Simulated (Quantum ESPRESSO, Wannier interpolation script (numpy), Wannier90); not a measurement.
# Hall response across a series of ordered alloys, starting from FeNi, part 3 of 3

Aim: follow the Hall response as one element replaces the other on one lattice, starting from FeNi.

Quantum ESPRESSO and Wannier90; PBE, plane waves, spinors with spin–orbit coupling; Wannier interpolation.

So far. Step 9 (Sums over the zone): On the meshes from coarse to fine the spin Hall component z:xy at 300 K reads 216, 216 and 222 (hbar/e) S/cm. The last step changes it by about 3 %. Step 10 (The state with spin–orbit coupling, Quantum ESPRESSO): The run ends ferromagnetic, in the typed pattern.

## Step 12: Berry-phase sums

Level of this step: Wannier interpolation of PBE plane-wave DFT on spinors with spin-orbit coupling, PseudoDojo norm-conserving fully relativistic potentials; rigid bands, intrinsic parts; majority spin along the axis (Wannier interpolation script (numpy)).

The same sums are made on Wannier90's model.

Contents of berry.in:

```
seed = w
model = wannier90
reduce_mesh = true
fermi_energy = 18.50387
temperature = 300
threads = 8
electrons = 10
moments = 0.000 0.000 0.764
meshes = 49 49 49  105 105 105  154 154 154
outer_window = 9.16 59.9
frozen_window = 9.16 21.5
broadening = 0.2
plane = -0.5 -0.5 -0.0  1 0 0  0 1 0
plane_points = 61
node_window = 0.2
node_mesh = 14
```

Started as:

```sh
> python berry.py berry.in
```

Log:

```text
Wannier interpolation of Berry-phase quantities

 bands 38, functions 18, k-points 343 (7 7 7), neighbours 8
 states in the outer window: 22 to 36; frozen: 10 to 12
 subspace: Omega_I = 10.5010 A^2 [...]; least singular value of the projections 2.44e-01; [...]; share on the trial orbitals 0.9724
 total spread 20.1292 A^2
   n      centre (A)                     spread (A^2)
   1    0.0000    0.0000    0.0000     1.8509
   2    0.0000    0.0000    0.0000     1.8616
   3    0.0000    0.0000    0.0000     1.9042
   4    0.0000    0.0000    0.0000     1.9165
   5    0.0000    0.0000    0.0000     1.9042
   6    0.0000    0.0000    0.0000     1.9165
[...]
sums are averaged over 16 operations of the point group (8 with time reversal)
 Fermi level of the model for 10 electrons at 300 K: 18.5193 eV (+15 meV from the typed one)
 model ready after 6 s

 anomalous Hall conductivity at the Fermi level (S/cm)
   mesh            T = 0: yz          zx          xy    |  T: yz          zx          xy       seconds   points summed
   49   49   49          0.0         0.0      2493.6  |         0.0         0.0      2162.4       8.6    117649
  105  105  105          0.0         0.0      2397.6  |         0.0         0.0      2242.2       7.2     98784
  154  154  154          0.0         0.0      2433.1  |         0.0         0.0      2235.6      20.4    286062
 mesh 49 49 49: spin Hall z:xy x:yz y:zx    1262.7    2205.8    2063.9; orbital     957.5    1095.4    1080.8; Nernst   0.000   0.000   1.362
 mesh 105 105 105: spin Hall z:xy x:yz y:zx    1288.7    2202.7    2062.3; orbital     977.0    1103.7    1073.1; Nernst   0.000   0.000   2.203
 mesh 154 154 154: spin Hall z:xy x:yz y:zx    1273.5    2203.7    2065.2; orbital     973.7    1101.8    1065.0; Nernst   0.000   0.000   1.763
 largest part removed by the averaging on the shifted mesh 49 49 49 (noise of model and mesh): ahc 23, shc 28, ohc 61

 at the Fermi level, T = 300 K: states below 10.000, density of states 1.659 /eV a cell
 anomalous Nernst conductivity yz zx xy (A/(m K)):     0.000     0.000     1.763
 plasma energies xx yy zz (eV):    6.664    6.664    6.639
 spin moment of the model (muB):    0.000    0.000    0.668
 orbital moment about the atoms (muB):   0.0000   0.0000   0.0574
 spin Hall conductivity ((hbar/e) S/cm); rows current, columns field
   x         0.0        0.0        0.0
             0.0        0.0     2203.7
             0.0    -2065.2        0.0
   y         0.0        0.0    -2203.7
             0.0        0.0        0.0
          2065.2        0.0        0.0
   z         0.0     1273.5        0.0
         -1273.5        0.0        0.0
             0.0        0.0        0.0
 orbital (atom-centred) Hall conductivity ((hbar/e) S/cm); rows current, columns field
   x         0.0        0.0        0.0
             0.0        0.0     1101.8
             0.0    -1065.0        0.0
   y         0.0        0.0    -1101.8
             0.0        0.0        0.0
          1065.0        0.0        0.0
   z         0.0      973.7        0.0
          -973.7        0.0        0.0
             0.0        0.0        0.0
[...]
curvature map on 61 x 61 points: largest |Omega| x y z (A^2)    12213.9    12213.9     2968.5

 touching points of neighbouring bands within 0.2 eV: 30 found (8 s; the search isn't exhaustive)
    k (fractional)              lower band  E-EF (eV)  Chern number
  -0.1022  -0.1022   0.2645       11      -0.030 line or unresolved
   0.4658   0.4670  -0.0672        8       0.029 line or unresolved
   0.1022   0.1022  -0.2645       11      -0.030 line or unresolved
  -0.3568  -0.3568   0.0000       11      -0.059       -1
   0.3568   0.3568   0.0000       11      -0.059       +1
  -0.3666  -0.3666  -0.2645       11      -0.030 line or unresolved
   0.3666   0.3666   0.2645       11      -0.030 line or unresolved
  -0.1022  -0.3666   0.0000       11      -0.030 line or unresolved
  -0.3666  -0.1022   0.0000       11      -0.030 line or unresolved
   0.1022   0.3666   0.0000       11      -0.030 line or unresolved
   0.3666   0.1022   0.0000       11      -0.030 line or unresolved
   0.3727   0.3727   0.0000       10      -0.031       -2
   0.4621  -0.4716  -0.0095        8       0.030 line or unresolved
  -0.4716   0.4621  -0.0095        8       0.030 line or unresolved
  -0.0493  -0.3620  -0.4113        9      -0.124 line or unresolved
  -0.3620  -0.0493  -0.4113        9      -0.124 line or unresolved
   0.4514  -0.0486  -0.5000        8       0.014       -1
  -0.0486   0.4514  -0.5000        8       0.014       -1
  -0.4514   0.0486   0.5000        8       0.014       +1
   0.0486  -0.4514   0.5000        8       0.014       +1
  -0.3727  -0.3727   0.0000       10      -0.031       +2
   0.4701  -0.4631   0.0070        8       0.030 line or unresolved
  -0.4631   0.4701   0.0070        8       0.030 line or unresolved
  -0.3947  -0.0339  -0.3824        9      -0.115       -1
  -0.0339  -0.3947  -0.3824        9      -0.115       -1
   0.3584  -0.0534   0.3050        9      -0.145 line or unresolved
  -0.0534   0.3584   0.3050        9      -0.145 line or unresolved
  -0.4759  -0.4594   0.0647        8       0.030 line or unresolved
  -0.0045  -0.3801  -0.3846        8      -0.074 line or unresolved
  -0.3801  -0.0045  -0.3846        8      -0.074 line or unresolved

 done after 53 s
```

The job ended after 54 s (8 threads of Arm Neoverse V1, shared host; peak memory 0.4 GiB; 5.5 min of CPU time).

The model follows the run's bands within 1.5 eV of the Fermi energy to 18 meV r.m.s. and 181 meV at worst, inside the 50 and 400 meV that were set as limits.

On the meshes from coarse to fine the Hall conductivity along the spin axis at 300 K reads 2162, 2242 and 2236 S/cm. The last step changes it by under 1 %, so at the Fermi energy the sum has settled for this model.

On the meshes from coarse to fine the spin Hall component z:xy at 300 K reads 1263, 1289 and 1274 (hbar/e) S/cm. The last step changes it by about 1 %, so at the Fermi energy the sum has settled for this model.

## Step 13: Trends

| run | Hall conductivity along the spin axis (S/cm) | spin Hall conductivity ((hbar/e) S/cm) | miss along the path near the Fermi energy, r.m.s. (eV) |
| --- | --- | --- | --- |
| share of Ni 1/2, layers | -156 | 116 | 0.0188 |
| share of Ni 3/4 | 216 | 222 | 0.0068 |
| share of Ni 1 | 2236 | 1274 | 0.0177 |

The runs together. The anomalous Hall conductivity by shift of the Fermi energy, zero at the neutral filling:

| shift of the Fermi energy (eV) | share of Ni 1/2, layers (S/cm) | share of Ni 3/4 (S/cm) | share of Ni 1 (S/cm) |
| --- | --- | --- | --- |
| -1.50 | 62.2 | -1224 | -1425 |
| -1.25 | 92 | 225 | -634 |
| -1.00 | -3107 | -3124 | -1735 |
| -0.75 | -1316 | -258 | -2577 |
| -0.50 | -818 | -524 | -453 |
| -0.25 | -311 | -426 | 266 |
| 0.00 | -156 | 216 | 2236 |
| 0.25 | -82 | 677 | 1038 |
| 0.50 | 140 | 346 | 279 |
| 0.75 | 492 | 184 | 152 |
| 1.00 | -218 | -83.1 | 98 |
| 1.25 | 384 | 355 | 68.3 |
| 1.50 | 29.9 | 6959 | 50.1 |

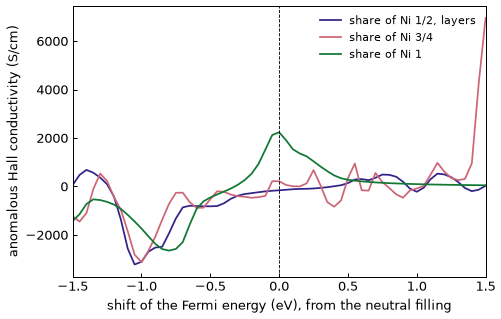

Anomalous Hall conductivity, plotted against shift of the Fermi energy.

## Step 14: Results

```yaml
hall_conductivity_along_the_spin_axis_share_of_ni_1_over_2_layers: -156 S/cm
hall_conductivity_along_the_spin_axis_share_of_ni_3_over_4: 216 S/cm, in doubt
hall_conductivity_along_the_spin_axis_share_of_ni_1: 2236 S/cm
```

In words: Along the series the Hall conductivity along the spin axis reads -156, 216? and 2236 S/cm (? marks a value in doubt); its largest size is found for share of Ni 1. The cells are built from the volumes of the elements and weren't relaxed. In doubt for share of Ni 1/2, layers: the spin Hall value (on the coarsest mesh the averaging over the point group removed a part that isn't small against it). In doubt for share of Ni 3/4: the Hall value (not converged in the mesh). The net moments of the self-consistent runs, an atom, are 1.69 μB (share of Ni 1/2, layers), 1.23 μB (share of Ni 3/4) and 0.72 μB (share of Ni 1). Only the intrinsic part is computed; wherever there are carriers, scattering adds side-jump and skew parts of either sign. The typed magnetic state was kept; it was not shown to be the lowest, and a real sample may order otherwise. The atoms were not relaxed.

[Logs and program files are shortened in this print: banners, set-up blocks, solver, clock and traceback lines can be left out without a mark of their own.]

[Logs are printed without paths, hosts, clocks, repeated set-up lines and the standing remarks that a program may print on its own settings, such as how far it seeks lower states.]

[Hosts, paths, dates, database ids (printed as entryN), source tags and the programs' standing remarks are cut or masked in the printed files.]

[Where a cell is said to come from a database of computed structures, the database is the Materials Project.]

[Lattice constants of own cells that a recipe calls measured were typed without a cited source.]

[This study's Quantum ESPRESSO runs used version 7.5.]
